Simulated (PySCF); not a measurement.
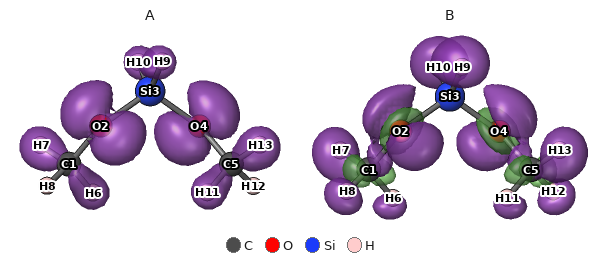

*C2H8O2Si, SMILES `CO[SiH2]OC`. The Fukui function f⁻ from two separate SCF calculations and the density of the HOMO, at ±0.02 e/Å³ (purple positive, green negative).*

Level of theory: PBE/def2-TZVP (PySCF), at a geometry from GFN2-xTB. No frequency check shows the geometry to be a minimum.

Which panel is which, and how good is the frozen-orbital picture?

Answer. B is f⁻ (it has negative regions), A the HOMO density. The HOMO lies on O2 and O4 (29 % each), Si3 (10 %) and C1 and C5 (6 % each); f⁻ (Hirshfeld-condensed) is largest on Si3 (0.14), O2 and O4 (0.13 each) and H9 and H10 (0.09 each); the vertical ionisation energy is 9.65 eV (the stability of the cation's solution wasn't checked). Relaxation shifts 34 % of the electron between atoms. The orbital energy is −6.71 eV.

Run time: the PySCF run behind this (13 atoms in its input) took 2.4 min on one thread of Intel Xeon Platinum 8259CL (Skylake/Cascade Lake). The host was shared, so the time is rough.
